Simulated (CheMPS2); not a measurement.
# BClO (boron chloride oxide) at DMRG/STO-6G

Aim: the vertical singlet–triplet gap of BClO (boron chloride oxide) at DMRG/STO-6G, from 2 runs. 

Program for the calculation: CheMPS2 1.8.12.

8 further runs of the same task are left out: 3 that didn't finish, 5 set aside as unsound or not needed.

### Step 1. Starting point

BClO has 3 atoms, charge 0, and is taken as a singlet. SMILES: `O=BCl`. The shape is that of a GFN2-xTB optimisation.

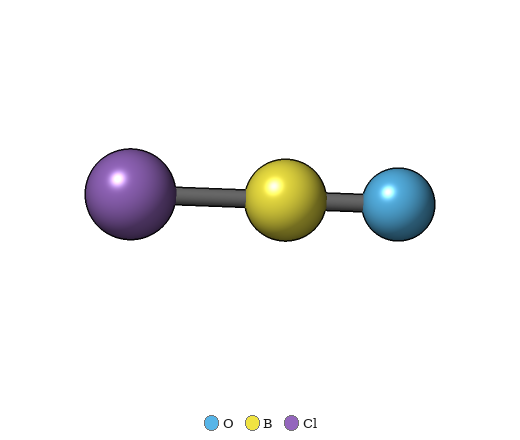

Viewed from a chosen angle; oxygen blue, boron yellow, chlorine purple.

### Step 2. A single-point energy at DMRG/STO-6G

integrals.py

```python
from pyscf import ao2mo, cc, dft, gto, mcscf, mp, scf
from pyscf.tools import fcidump

mol = gto.M(atom="""
O      1.019560     0.606200     0.626990
B      0.113080     0.066620     0.069470
Cl    -1.132640    -0.672810    -0.696460
""", basis="sto-6g", verbose=3)
print("nao: %d" % (mol.nao))
mf = scf.RHF(mol)
mf.conv_tol = 1e-10
mf.max_cycle = 200
mf.kernel()
if not mf.converged:
    mf = mf.newton().run(mf.mo_coeff, mf.mo_occ)
print("SCF energy: %.10f" % (mf.e_tot))
# single-reference ladder for comparison
ref = mf
pt = mp.MP2(ref, frozen=7).run()
mycc = cc.CCSD(ref, frozen=7)
mycc.max_cycle = 150
mycc.kernel()
print(f"MP2 total energy: {pt.e_tot:.10f}")
if mycc.converged:
    print(f"E(CCSD): {mycc.e_tot:.10f}")
    print(f"CCSD(T) total energy: {mycc.e_tot + mycc.ccsd_t():.10f}")
    print("T1: %.4f" % (mycc.get_t1_diagnostic()))
# a few density functionals on the same geometry and basis
ks = dft.RKS(mol, xc="lda,vwn5").set(conv_tol=1e-9, verbose=3).run()
if ks.converged:
    print("E(SVWN5): %.8f" % (ks.e_tot))
ks = dft.RKS(mol, xc="revpbe").set(conv_tol=1e-9, verbose=3).run()
if ks.converged:
    print("E(revPBE): %.8f" % (ks.e_tot))
ks = dft.RKS(mol, xc="blyp").set(conv_tol=1e-9, verbose=3).run()
if ks.converged:
    print("E(BLYP): %.8f" % (ks.e_tot))
ks = dft.RKS(mol, xc="wb97x").set(conv_tol=1e-9, verbose=3).run()
if ks.converged:
    print("E(wB97X): %.8f" % (ks.e_tot))
# natural orbitals of MP2 give a compact matrix product state
occ_no, mo = mcscf.addons.make_natural_orbitals(mp.MP2(mf, frozen=7).run())
mf.mo_coeff = mo
# FCIDUMP for the DMRG program
cas = mcscf.CASCI(mf, 12, 16)
h1, ecore = cas.get_h1eff()
fcidump.from_integrals("FCIDUMP", h1, cas.get_h2eff(), 12, 16, nuc=ecore, ms=0)
# exact diagonalisation in the same space
ci = mcscf.CASCI(mf, 12, (8, 8))
ci.fix_spin_(ss=0)
ci.fcisolver.conv_tol = 1e-10
ci.fcisolver.max_cycle = 200
ci.kernel()
print(f"FCI energy: {ci.e_tot:.10f}")
```

dmrg.input

```
FCIDUMP = FCIDUMP
GROUP = 0
MULTIPLICITY = 1
NELECTRONS = 16
IRREP = 0
EXCITATION = 0
SWEEP_STATES = 50, 75, 100, 100
SWEEP_ENERGY_CONV = 1e-04, 1e-04, 1e-04, 1e-06
SWEEP_MAX_SWEEPS = 3, 3, 4, 6
SWEEP_NOISE_PREFAC = 0.05, 0.05, 0.005, 0.0
SWEEP_DVDSON_RTOL = 1e-04, 1e-04, 1e-04, 1e-05
NOCC = 0
NACT = 12
NVIR = 0
MOLCAS_FIEDLER = TRUE
PRINT_CORR = TRUE
TMP_FOLDER = .
```

On the command line:

```
python integrals.py && chemps2 --file=dmrg.input
```

The program printed:

```text
$ python integrals.py
[... 1 line left out ...]
converged SCF energy = -557.229868177031
[... 11 lines left out ...]
converged SCF energy = -558.276570761156
[... 70 lines left out ...]
***     Maximum discarded weight = 0
[... 39 lines left out ...]
***     Minimum energy           = -557.370956196765
[... 15 lines left out ...]
***     Maximum discarded weight = 4.85005301156111e-05
[... 21 lines left out ...]
***     Maximum discarded weight = 1.49657615968707e-05
[... 22 lines left out ...]
***     Maximum discarded weight during the last sweep     = 1.45675323369192e-05
[... 21 lines left out ...]
***     Maximum discarded weight during the last sweep     = 5.19430102595899e-06
[... 21 lines left out ...]
***     Maximum discarded weight during the last sweep     = 5.1045744786507e-06
[... 89 lines left out ...]
   Columns 9 to 12

    0.000033    0.000033    0.000050    0.000060
    0.000233    0.000233    0.000252    0.000360
    0.003567    0.000346    0.000517    0.000785
[... 8 lines of this table left out ...]
    0.001867    0.001872    0.002662   -0.000038

--------------------------------------------------------
Two-orbital mutual information = 0.5 * ( s1(i) + s1(j) - s2(i,j) ) * ( 1 - delta(i,j) )
Hamiltonian index order is used!

   Columns 1 to 8

    0           0.000023    0.000144    0.000144    0.000457    0.000029    0.000011    0.000011
    0.000023    0           0.000079    0.000082    0.000489    0.000958    0.000909    0.000911
    0.000144    0.000079    0           0.001018    0.005699    0.000136    0.000043    0.000734
[... 8 lines of this table left out ...]
    0.000970    0.000930    0.003701    0.003711    0.026970    0.002842    0.000586    0.000584

   Columns 9 to 12

    0.000055    0.000055    0.000389    0.000970
    0.001761    0.001761    0.001383    0.000930
    0.010261    0.000464    0.001479    0.003701
[... 8 lines of this table left out ...]
    0.002678    0.002687    0.006074    0

--------------------------------------------------------
```

It took 18 s on 1 thread of Intel Xeon 6975P-C (Granite Rapids), shared host; peak memory 0.17 GiB.

### Step 3. The triplet: the energy at DMRG/STO-6G

prepare.py

```python
from pyscf import ao2mo, cc, dft, gto, mcscf, mp, scf
from pyscf.tools import fcidump

mol = gto.M(atom="""
O      1.92668917     1.14555198     1.18483938
B      0.21369023     0.12589355     0.13127927
Cl    -2.14037940    -1.27142663    -1.31611866
""", basis="sto-6g", unit="bohr", spin=2, verbose=4)
print("basis functions                = %d" % (mol.nao))
mf = scf.ROHF(mol)
mf.conv_tol = 1e-10
mf.max_cycle = 200
mf.kernel()
if not mf.converged:
    mf = mf.newton().run(mf.mo_coeff, mf.mo_occ)
print("reference energy               = %.10f" % (mf.e_tot))
ref = scf.UHF(mol).run(mf.make_rdm1(), conv_tol=1e-10)
pt = mp.MP2(ref, frozen=7).run()
mycc = cc.CCSD(ref, frozen=7)
mycc.max_cycle = 150
mycc.kernel()
print("E(MP2)                         = %.10f" % (pt.e_tot))
if mycc.converged:
    print("CCSD total energy              = %.10f" % (mycc.e_tot))
    print(f"CCSD(T) total energy           = {mycc.e_tot + mycc.ccsd_t():.10f}")
ks = dft.UKS(mol, xc="lda,vwn5").set(conv_tol=1e-9, verbose=3).run(mf.make_rdm1())
if ks.converged:
    print("E(SVWN5)                       = %.8f" % (ks.e_tot))
ks = dft.UKS(mol, xc="revpbe").set(conv_tol=1e-9, verbose=3).run(mf.make_rdm1())
if ks.converged:
    print(f"E(revPBE)                      = {ks.e_tot:.8f}")
ks = dft.UKS(mol, xc="blyp").set(conv_tol=1e-9, verbose=3).run(mf.make_rdm1())
if ks.converged:
    print("E(BLYP)                        = %.8f" % (ks.e_tot))
ks = dft.UKS(mol, xc="wb97x").set(conv_tol=1e-9, verbose=3).run(mf.make_rdm1())
if ks.converged:
    print("E(wB97X)                       = %.8f" % (ks.e_tot))
occ_no, mo = mcscf.addons.make_natural_orbitals(mp.MP2(mf.to_uhf(), frozen=7).run())
mf.mo_coeff = mo
cas = mcscf.CASCI(mf, 12, 16)
h1, ecore = cas.get_h1eff()
fcidump.from_integrals("FCIDUMP", h1, cas.get_h2eff(), 12, 16, nuc=ecore, ms=2)
ci = mcscf.CASCI(mf, 12, (9, 7))
ci.fix_spin_(ss=2)
ci.fcisolver.conv_tol = 1e-10
ci.fcisolver.max_cycle = 200
ci.kernel()
print("exact diagonalisation          = %.10f" % (ci.e_tot))
```

chemps2.input

```
FCIDUMP = FCIDUMP
GROUP = 0
MULTIPLICITY = 3
NELECTRONS = 16
IRREP = 0
EXCITATION = 0
SWEEP_STATES = 25, 50, 75, 100, 100
SWEEP_ENERGY_CONV = 1e-04, 1e-04, 1e-04, 1e-04, 1e-06
SWEEP_MAX_SWEEPS = 4, 3, 4, 3, 6
SWEEP_NOISE_PREFAC = 0.5, 0.05, 0.05, 0.005, 0.0
SWEEP_DVDSON_RTOL = 3e-04, 3e-04, 3e-04, 3e-04, 3e-05
NOCC = 0
NACT = 12
NVIR = 0
MOLCAS_FIEDLER = TRUE
PRINT_CORR = TRUE
TMP_FOLDER = .
```

On the command line:

```
python prepare.py && chemps2 --file=chemps2.input
```

The program printed:

```text
$ python prepare.py

[INPUT] verbose = 4
[INPUT] num. atoms = 3
[INPUT] num. electrons = 30
[INPUT] charge = 0
[INPUT] spin (= nelec alpha-beta = 2S) = 2
[INPUT] symmetry False subgroup None
[INPUT] Mole.unit = bohr
[INPUT] Symbol           X                Y                Z      unit          X                Y                Z       unit  Magmom
[INPUT]  1 O      1.019560001290   0.606200001740   0.626989998497 AA    1.926689170000   1.145551980000   1.184839380000 Bohr   0.0
[INPUT]  2 B      0.113079999912   0.066619997662   0.069469997950 AA    0.213690230000   0.125893550000   0.131279270000 Bohr   0.0
[INPUT]  3 Cl    -1.132640001203  -0.672809997953  -0.696460001739 AA   -2.140379400000  -1.271426630000  -1.316118660000 Bohr   0.0

[... 323 lines left out ...]
UCCSD not converged
[... 20 lines left out ...]
WARN: HOMO 0.0831347819851298 >= LUMO -0.21209711851851
[... 39 lines left out ...]
WARN: HOMO 0.0873553045620953 >= LUMO -0.208818911598781
[... 39 lines left out ...]
WARN: HOMO 0.0842451350921799 >= LUMO -0.207845626364742
[... 11 lines left out ...]
SCF not converged.
[... 45 lines left out ...]
WARN: HOMO 0.0461511697077791 >= LUMO -0.183256728522055
[... 49 lines left out ...]
WARN: HOMO 0.019267962855131 >= LUMO -0.0944898301473601
[... 167 lines left out ...]
***     Minimum energy           = -557.071662978995
[... 80 lines left out ...]
***     Minimum energy           = -557.078699649886
[... 81 lines left out ...]
***     Minimum energy           = -557.079513911654
[... 75 lines left out ...]
***     Maximum discarded weight during the last sweep     = 4.51126876122824e-05
[... 89 lines left out ...]
   Columns 9 to 12

   -0.000010    0.000013    0.000022    0.000055
    0.000110    0.000094    0.000073    0.000384
   -0.001392    0.002047   -0.001319    0.000164
[... 8 lines of this table left out ...]
    0.000235    0.000994    0.000989   -0.000063

--------------------------------------------------------
Two-orbital mutual information = 0.5 * ( s1(i) + s1(j) - s2(i,j) ) * ( 1 - delta(i,j) )
Hamiltonian index order is used!

   Columns 1 to 8

    0           0.000006    0.000096    0.000277    0.000151    0.000098    0.000006    0.003073
    0.000006    0           0.000054    0.000209    0.000239    0.000047    0.000228    0.001201
    0.000096    0.000054    0           0.002786    0.000492    0.000794    0.017076    0.003484
[... 8 lines of this table left out ...]
    0.000171    0.001834    0.000205    0.016018    0.008579    0.000472    0.000428    0.003603

   Columns 9 to 12

    0.000007    0.000016    0.000019    0.000171
    0.000228    0.000429    0.000414    0.001834
    0.000759    0.007067    0.000666    0.000205
[... 8 lines of this table left out ...]
    0.000336    0.000416    0.000383    0

--------------------------------------------------------
```

Run time: 48 s. Hardware: 1 thread of Intel Xeon 6975P-C (Granite Rapids), shared host; peak memory 0.17 GiB.

### Step 4. Results

Level: DMRG/STO-6G, 7 core orbitals frozen.

| quantity | value |
| --- | --- |
| run 1, DMRG/STO-6G: total energy | -557.37119 Eh |
| run 1, DMRG/STO-6G: T1 diagnostic of the CCSD step | 0.018 |
| triplet: total energy | -557.07951 Eh |
| vertical energy of the triplet above the singlet | 7.937 eV |

**Reading.** At this shape the triplet lies 7.94 eV (183 kcal/mol) above the singlet. In a minimal basis such a difference can be off by several eV, whatever the method.
